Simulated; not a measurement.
# Infrared and Raman lines of SrO

SrO, cubic, space group F4̄3m (No. 216), a = 5.539 Å. The modes were computed with PBEsol by linear response (a plane-wave cutoff of 420 eV and 8 × 8 × 8 k-points), at the computed lattice constants. Each line is drawn with a width of 8 cm⁻¹, chosen for the plot; the lines are those of transverse modes, and the longitudinal ones of polar modes lie higher.

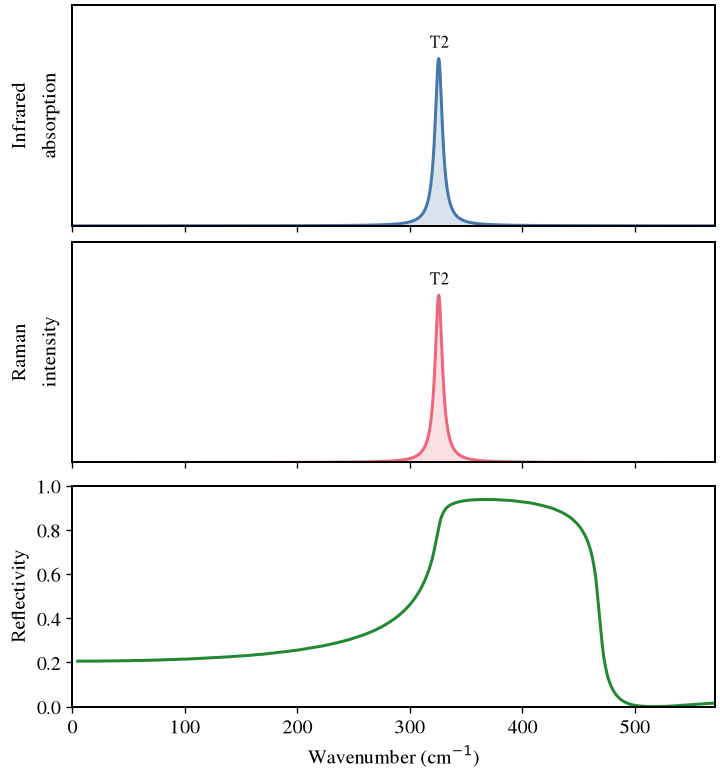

With two atoms in the primitive cell there are 3 optical modes. The two transverse ones lie at 325.9 cm⁻¹; the longitudinal one is lifted by its electric field. The crystal lacks a centre of inversion, which lets a mode appear in both spectra: 326 cm⁻¹. The vibrations raise the dielectric constant from 3.43 (electrons alone) to 7.08. By the Lyddane–Sachs–Teller relation the longitudinal partner of the single infrared mode then lies at 468 cm⁻¹. More than 80 % of the light is reflected from about 325 to 455 cm⁻¹: the reststrahlen band. The reflectivity treats each mode as an oscillator whose damping is assumed to be 2 % of its frequency.

The structure was drawn up for calculations; no measured crystal of this kind stands behind it.

Cost of the run (DFPT phonons and Raman tensors, PBEsol, SrO, 2 atoms, k-mesh 8×8×8, cutoff 420 eV): 23 s of wall time on 4 threads of AMD EPYC 9R14 (Zen 4), shared host.
